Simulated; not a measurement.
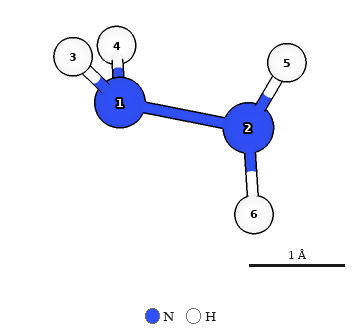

*The structure (ball-and-stick view, seen at a tilt; atoms are numbered from 1 in the order of the input).*

## Single-point calculation of N2H4

The run: single-point calculation of N2H4. Method and program: CCSD(T)/def2-TZVPP, RHF.

The geometry was optimised with wB97X-V/def2-SVP.

The program's output
```
Functional definition: HF
  name "HF"
  exchange = exact_x
  correlation = 0
these checks for a lower state are left out or cut short: cluster_reference, increment
694 factors; integrals over basis functions are off by at most 8.9e-4 eV
mean field evaluation 1: about -3024.8672 eV, gradient 2.9e1 eV
mean field evaluation 2: about -3024.8665 eV, gradient 2.9e1 eV
mean field evaluation 4: about -3026.6753 eV, gradient 2.4e0 eV
mean field evaluation 8: about -3026.6954 eV, gradient 2.1e-4 eV
mean field -3026.69539926 eV, -111.2290043550 hartree, gradient 2.1e-6 eV, S^2 0.000000; 0 other end points of the search recorded, 0 dependent functions left out
2 core orbitals not correlated: weight in the atoms' cores, before any rotation towards them, 1.000 or more for the frozen orbitals, at most 0.000 for the correlated occupied ones
reference -3026.69539926 eV, -111.2290043550 hartree; 7, 7 occupied and 109, 109 virtual orbitals, 694 factors
second order -11.94519859 eV of doubles, -0.00000000 eV of singles
cycle   1  -12.13877034 eV  change   -1.9e-1 eV  update   5.7e-2
cycle   2  -12.40464892 eV  change   -2.7e-1 eV  update   1.6e-2
cycle   3  -12.44099388 eV  change   -3.6e-2 eV  update   5.9e-3
cycle   4  -12.44109782 eV  change   -1.0e-4 eV  update   1.4e-3
cycle   5  -12.44163011 eV  change   -5.3e-4 eV  update   4.9e-4
cycle   6  -12.44169933 eV  change   -6.9e-5 eV  update   1.9e-4
cycle   7  -12.44165751 eV  change    4.2e-5 eV  update   7.6e-5
cycle   8  -12.44165351 eV  change    4.0e-6 eV  update   3.0e-5
cycle   9  -12.44164656 eV  change    6.9e-6 eV  update   6.3e-6
perturbative correction -0.44216259 eV, -0.0162491756 hartree
Total energy: -3039.57920842 eV, -111.7024756086 hartree
Checks for a lower state left out: cluster_reference, increment
```

This output came from the following input.

The input
```yaml
crystal:
  periodic: [false, false, false]
  atoms:
    - {symbol: N, position_ang: [-0.132451, -0.701236, 0.197964]}
    - {symbol: "N", position_ang: [0.449070, 0.581667, 0.091876]}
    - {symbol: H, position_ang: [-1.079350, -0.742335, -0.184493]}
    - {symbol: H, position_ang: [0.437783, -1.363141, -0.325501]}
    - {symbol: H, position_ang: [0.101979, 1.111348, -0.710336]}
    - {symbol: H, position_ang: [0.223069, 1.113597, 0.930491]}
basis:
  gaussian: {orbitals: def2-TZVPP}
correlation: {method: ccsd_t, frozen_orbitals: {H: 0, "N": 1}}
scf: {omitted_lower_state_checks: [cluster_reference, increment]}
```

Launched with:
```bash
dft run in.yaml --threads 1 --pin off --max-ram 3480MiB --events-out events.jsonl --progress --plain --runs-dir runs
```

Summary

```csv
quantity,value
outcome,converged
total energy,−111.702476 hartree
SCF energy,−111.229004 hartree
MP2 energy,−111.667982 hartree
CCSD energy,−111.686226 hartree
correlation energy,−0.473471 hartree
(T) correction,−0.016249 hartree
basis functions,118
T1 diagnostic,0.008
SCF solution under orbital rotations,stable
hardware,"1 thread of Arm Neoverse V2, 112 GiB of memory available, shared host"
wall time,3.3 s
peak memory,0.4 GiB
```
